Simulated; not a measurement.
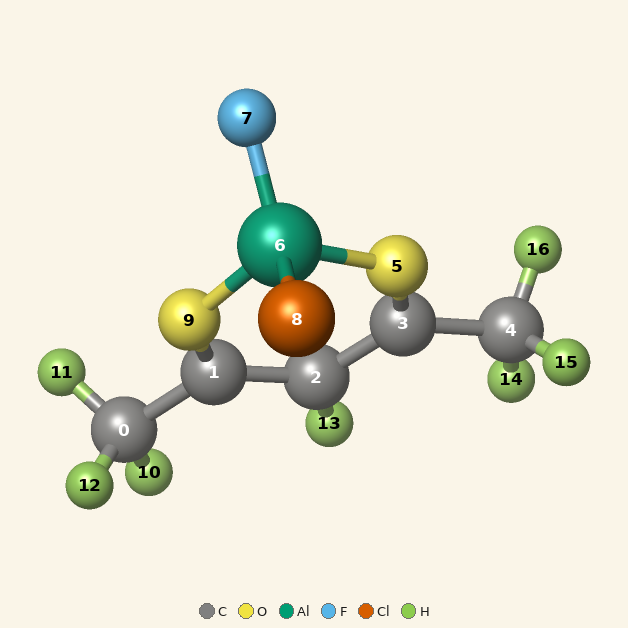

Starting geometry of the run. Atoms are numbered from 0, in the order of the input.

Input file:

```yaml
crystal:
  periodic: [false, false, false]
  atoms:
    - {symbol: C, position_ang: [1.571671, -2.084424, -0.519630]}
    - {symbol: C, position_ang: [0.901146, -0.841608, -0.050031]}
    - {symbol: C, position_ang: [-0.375940, -0.505124, -0.497107]}
    - {symbol: C, position_ang: [-1.056131, 0.637036, -0.076651]}
    - {symbol: C, position_ang: [-2.426928, 0.935401, -0.573167]}
    - {symbol: O, position_ang: [-0.572286, 1.488725, 0.743711]}
    - {symbol: Al, position_ang: [1.064893, 1.437814, 1.484570]}
    - {symbol: F, position_ang: [0.937085, 1.297830, 3.122169]}
    - {symbol: Cl, position_ang: [2.255498, 3.000781, 0.742753]}
    - {symbol: O, position_ang: [1.574002, -0.132608, 0.772780]}
    - {symbol: H, position_ang: [0.953525, -2.655380, -1.209173]}
    - {symbol: H, position_ang: [1.824802, -2.700367, 0.346806]}
    - {symbol: H, position_ang: [2.513699, -1.816079, -1.004472]}
    - {symbol: H, position_ang: [-0.866988, -1.167679, -1.194272]}
    - {symbol: H, position_ang: [-2.794224, 0.176904, -1.261169]}
    - {symbol: H, position_ang: [-2.419356, 1.909811, -1.068042]}
    - {symbol: H, position_ang: [-3.103568, 1.018368, 0.280923]}
basis:
  gaussian: {orbitals: def2-SVP}
hamiltonian: {xc: {name: BLYP}}
md: {timestep: 2 fs, n_steps: 50, ensemble: nvt_langevin, temperature: 500, initial_velocities: maxwell_boltzmann, friction: 0.01, seed: 76}
```

It was started with:

```sh
dft run in.yaml --threads 4 --pin off --events-out ev --progress --plain --max-ram 66560MiB --backend cuda --devices 0, --max-vram 37GiB
```

Output (its end):

```
mean field -31217.18762488 eV, -1147.2104854445 hartree, gradient 1.8e-5 eV, S^2 0.000000; 0 other end points of the search recorded, 0 dependent functions left out
the calculation of the forces begins
reference -31217.18807118 eV, -1147.2105018459 hartree; 46, 46 occupied and 137, 137 virtual orbitals, 2018 factors
2018 factors; their error is unknown
mean field -31217.18762488 eV, -1147.2104854445 hartree, gradient 2.3e-5 eV, S^2 0.000000; 1 other end points of the search recorded, 0 dependent functions left out
the calculation of the forces begins
reference -31217.18807118 eV, -1147.2105018459 hartree; 46, 46 occupied and 137, 137 virtual orbitals, 2018 factors
md step    50: t =   100.00 fs  T =   510.7 K  F+E_penalty+E_count = -31217.18762488 eV  E_kin = 1.122118 eV  (34 SCF iters)
Total energy: -31217.18807118 eV, -1147.2105018459 hartree
Atom 0 at     1.590935    -2.182750    -0.379409 Å, force    -0.641127    -0.508004     1.046844 eV/Å
Atom 1 at     0.916361    -0.806741     0.015019 Å, force     0.741138    -1.660927     0.258943 eV/Å
Atom 2 at    -0.393222    -0.387087    -0.309770 Å, force    -0.713355     0.546403    -0.514713 eV/Å
Atom 3 at    -1.053822     0.869239     0.073534 Å, force     2.360364     0.121439     0.437090 eV/Å
Atom 4 at    -2.409721     1.391618    -0.434058 Å, force    -0.312254    -1.595288    -0.696279 eV/Å
Atom 5 at    -0.363573     1.686865     0.856821 Å, force    -0.935144    -0.829464    -0.844205 eV/Å
Atom 6 at     1.354213     1.419537     1.597719 Å, force    -0.418627     0.693594    -0.856248 eV/Å
Atom 7 at     0.996869     1.396766     3.220643 Å, force     0.203882    -0.222513     0.615486 eV/Å
Atom 8 at     2.611511     3.000753     0.851935 Å, force    -0.115149    -0.399529     0.188958 eV/Å
Atom 9 at     1.732154    -0.212319     0.833624 Å, force    -0.128699     1.267276     0.511610 eV/Å
Atom 10 at     1.284969    -2.791706    -1.288942 Å, force     0.475898     1.005922     0.422219 eV/Å
Atom 11 at     1.407654    -2.899927     0.469581 Å, force    -0.946437     0.224882    -0.074932 eV/Å
Atom 12 at     2.669256    -2.134929    -0.067441 Å, force    -0.095484     0.513504    -1.400075 eV/Å
Atom 13 at    -0.864671    -1.078106    -1.010417 Å, force    -0.544621     0.026833    -0.155321 eV/Å
Atom 14 at    -3.249785     0.725244    -0.017501 Å, force     0.773552     0.597753    -0.429516 eV/Å
Atom 15 at    -2.480267     1.307490    -1.597355 Å, force     0.144542     0.205044     1.599409 eV/Å
Atom 16 at    -2.584642     2.421368    -0.076683 Å, force     0.151520     0.013074    -0.109271 eV/Å
Dipole moment:    -0.738858    -0.867025    -0.773594 e Å
```

The run converged.

Timing: the run behind this (17 atoms in its input) needed 3.4 min of wall time on one NVIDIA H100 GPU, with 4 threads of AMD EPYC 7R13. The host and GPU were shared, and the program was a development build.
